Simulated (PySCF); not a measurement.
# C₄H₈OSi (SMILES C=COC(=C)[SiH3]): what the fields show

```yaml
atoms:
  - { symbol: C, position_ang: [2.7020, -0.8124, 0.1835] }
  - { symbol: C, position_ang: [1.5769, -0.1629, 0.4338] }
  - { symbol: O, position_ang: [0.3932, -0.5381, -0.1172] }
  - { symbol: C, position_ang: [-0.6690, 0.3297, -0.1368] }
  - { symbol: C, position_ang: [-0.5747, 1.6506, -0.0305] }
  - { symbol: Si, position_ang: [-2.2616, -0.6646, -0.3752] }
  - { symbol: H, position_ang: [2.7314, -1.6347, -0.5084] }
  - { symbol: H, position_ang: [3.6159, -0.5369, 0.6745] }
  - { symbol: H, position_ang: [1.5325, 0.6692, 1.1289] }
  - { symbol: H, position_ang: [-1.4668, 2.2478, -0.0629] }
  - { symbol: H, position_ang: [0.3567, 2.1845, 0.0737] }
  - { symbol: H, position_ang: [-2.3877, -1.5927, 0.7495] }
  - { symbol: H, position_ang: [-2.1596, -1.4064, -1.6308] }
  - { symbol: H, position_ang: [-3.3899, 0.2665, -0.4042] }
```

Geometry: GFN2-xTB.

Theory: PySCF 2.14.0, PBE0/pcSseg-1, SCF density, gas phase, non-relativistic.

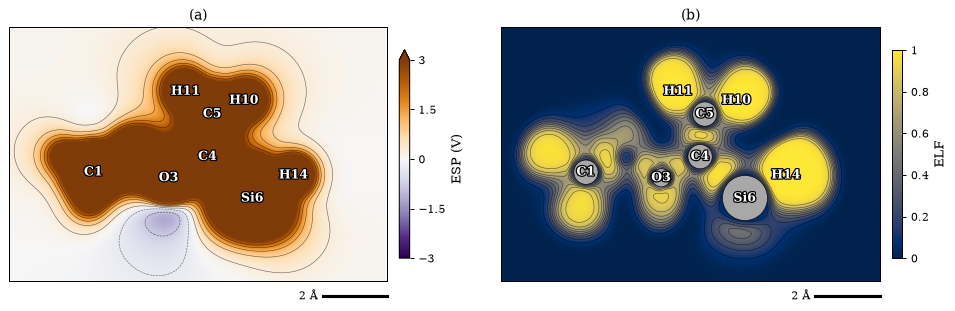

Figure 1. (a) electrostatic potential; (b) electron localisation function on the plane of atoms C4, C5 and H10. Grey discs cover the atomic cores in the ELF map.

Interpret the plot.

Answer. Atoms in the plane: C, O, Si and H. C–C (1.33 Å): the ELF peaks at about 0.95 between the atoms: a multiple bond. C–O (1.37 Å): the ELF peaks at about 0.90 between the atoms (a shared but strongly polarised pair). C–Si (1.89 Å): the ELF peaks at about 1 between the atoms; localised, covalent bonding. C–H (1.07 Å): the ELF climbs to about 1 towards the hydrogen, as it does in any bond to H; an ordinary covalent bond to hydrogen. Si–H (1.46 Å): the ELF climbs to about 1 towards the hydrogen. The ELF also peaks beside O3, away from the bonds: lone-pair regions. In this plane, outside the dense part of the molecule, the potential is most negative (−1.2 V) near O3.

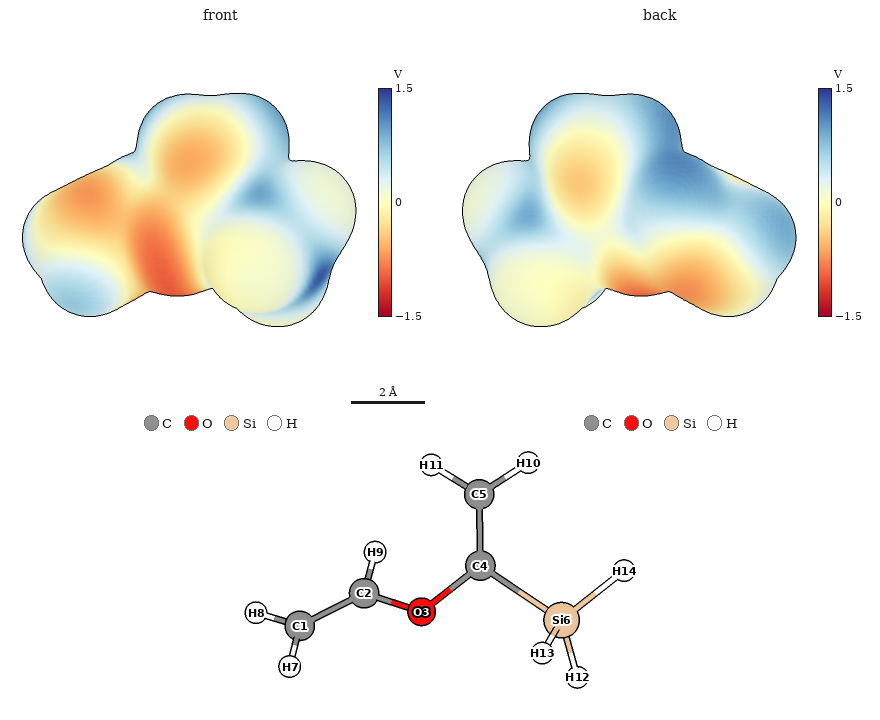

Figure 2. The molecular electrostatic potential painted on the density surface at 0.002 e/bohr³, seen from the front and from behind; the colour scale runs from red (negative) to blue (positive). The bare structure is drawn below in the same view.

Which sites attract a positive test charge, and which a negative one?

Answer. A positive charge is drawn to the negative regions and a negative charge to the positive ones. The most negative region (about −0.9 V) lies over O3, the most positive (about +1.2 V) over Si6.

Time and hardware: the PBE0/pcSseg-1 NMR shielding run behind this (14 atoms in its input) took 21 s of wall time on one thread of Arm Neoverse V1, with a peak memory of 0.7 GiB. The host was shared, so the time is rough.
